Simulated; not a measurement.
## Electronic structure of BF3···CH3Cl3Sn in real space

The calculation's input:

```
crystal:
  periodic: [false, false, false]
  atoms:
    - {symbol: B, position_ang: [0.594051, -2.488002, -0.189368]}
    - {symbol: F, position_ang: [0.461982, -2.132799, 1.071090]}
    - {symbol: F, position_ang: [-0.361463, -2.185662, -1.042328]}
    - {symbol: F, position_ang: [1.610747, -3.219873, -0.567136]}
    - {symbol: Sn, position_ang: [0.426756, 1.621742, -0.180739]}
    - {symbol: C, position_ang: [-1.357478, 0.719781, 0.498146]}
    - {symbol: Cl, position_ang: [0.098895, 2.960446, -2.030109]}
    - {symbol: Cl, position_ang: [1.429245, 2.934849, 1.428633]}
    - {symbol: Cl, position_ang: [2.035018, 0.065050, -0.812053]}
    - {symbol: H, position_ang: [-1.755746, 0.099784, -0.302935]}
    - {symbol: H, position_ang: [-1.124747, 0.111675, 1.370348]}
    - {symbol: H, position_ang: [-2.057361, 1.513010, 0.756352]}
basis:
  gaussian: {orbitals: def2-TZVPP}
hamiltonian: {xc: pbe0, dispersion: d4}
output: {orbitals: {seedname: orbitals}}
```

Launched as:

```sh
dft run in.yaml --threads 4 --pin off --events-out ev --progress --plain --max-ram 66560MiB --backend cuda --devices 0, --max-vram 37GiB
```

The reactant side of a reaction path; geometry: PBE0-D4/def2-TZVP; core potentials replace the inner electrons of Sn.

Method: RKS PBE0-D4/def2-TZVPP.

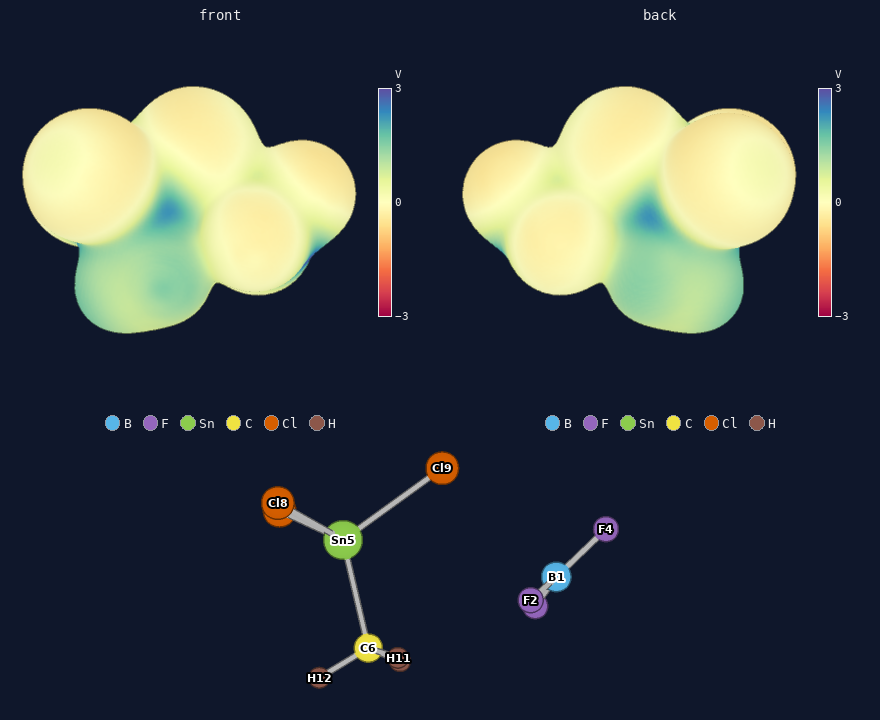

Figure 1. The electrostatic potential painted on the density surface at 0.002 e/bohr³, seen from the front and from behind; the colour scale runs from red (negative) to blue (positive). The bare structure is drawn below in the same view.

Where is the surface potential most negative and most positive?

Answer. The most negative region (about −0.4 V) lies over F4, Cl7 and Cl8, the most positive (about +2.5 V) over B1. Cl7 shows a σ-hole: about +0.2 V at the tip opposite its bond, against about −0.2 V on its flanks. Cl8 shows a σ-hole: about +0.2 V at the tip opposite its bond, against about −0.3 V on its flanks. Cl9 shows a σ-hole: about +0.2 V at the tip opposite its bond, against about −0.2 V on its flanks.

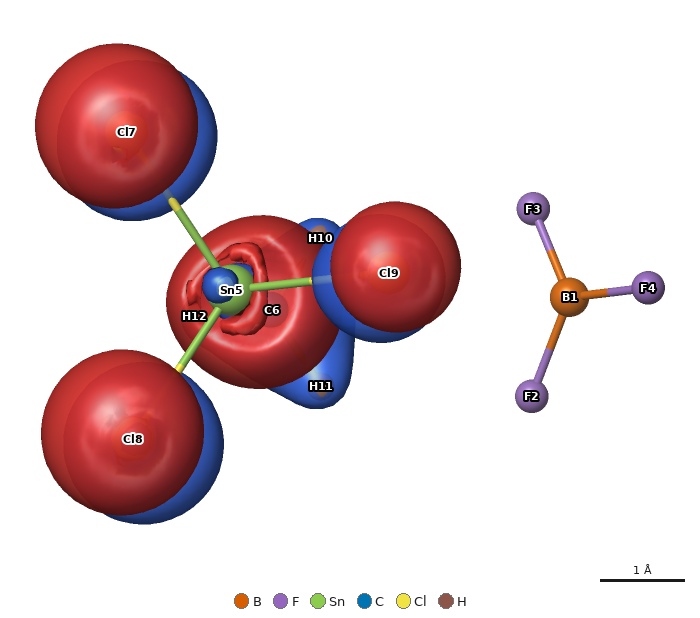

Figure 2. The HOMO at ±0.1 Å⁻³ᐟ² (red and blue are the two phases), seen from one side.

Describe this orbital and give its energy.

Answer. It lies mainly on Cl8 (about 25 %), Cl7 (about 25 %), C6 (about 20 %), Sn5 (about 10 %) and Cl9 (about 10 %). Its energy is −9.22 eV.

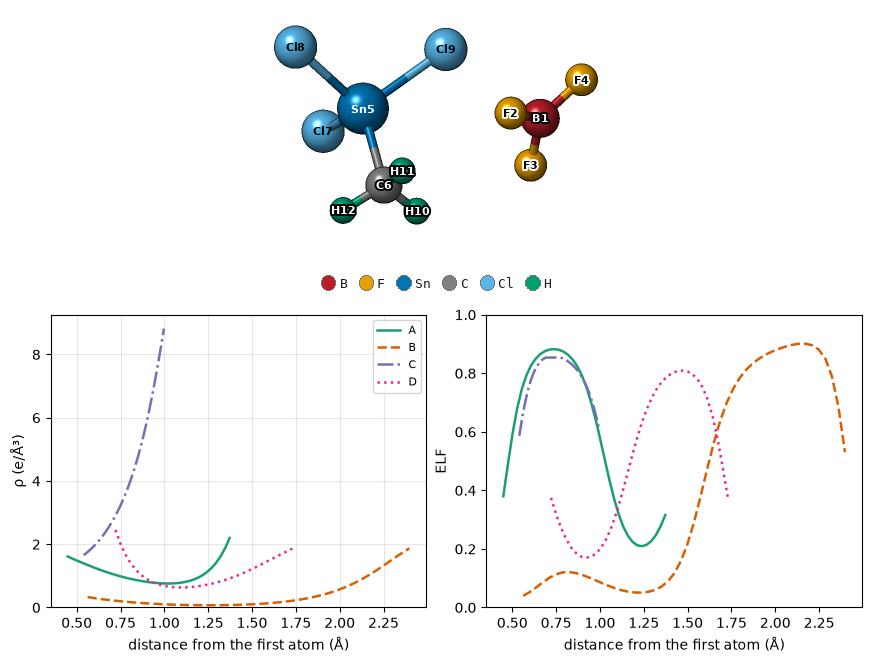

Figure 3. Electron density and electron localisation function along straight lines between neighbouring atoms. The curves leave out the atomic cores. The structure is drawn too.

Which curve belongs to which contact (B–Cl, B–F, C–Sn and Sn–Cl)? The first atom named is at distance zero.

Answer. Curve A: C–Sn (2.11 Å): ρ at the midpoint is about 0.76 e/Å³; the ELF peaks at about 0.90 in the valence shell of C, 0.7 Å from its nucleus, and drops to about 0.20 between the two atoms. Curve B: B1···Cl9 (3.00 Å): the density falls to about 0.07 e/Å³ on the way; the ELF peaks at about 0.90 in the valence shell of Cl, 0.8 Å from its nucleus, and is about 0.20 at the midpoint. Curve C: B–F (1.31 Å): the density is about 2.3 e/Å³ at the midpoint; the ELF peaks at about 0.85 between the atoms, as expected for a polar covalent bond. Curve D: Sn–Cl (2.31 Å): ρ at the midpoint is about 0.65 e/Å³; the ELF peaks at about 0.80 in the valence shell of Cl, 0.8 Å from its nucleus, and drops to about 0.15 between the two atoms.

Timing: the PBE0-D4/def2-TZVPP run behind this (12 atoms in its input) took 2.8 s of wall time on one NVIDIA H100 GPU, with 4 threads of AMD EPYC 7R13. The host and GPU were shared, so the time is rough. The program was a development build.
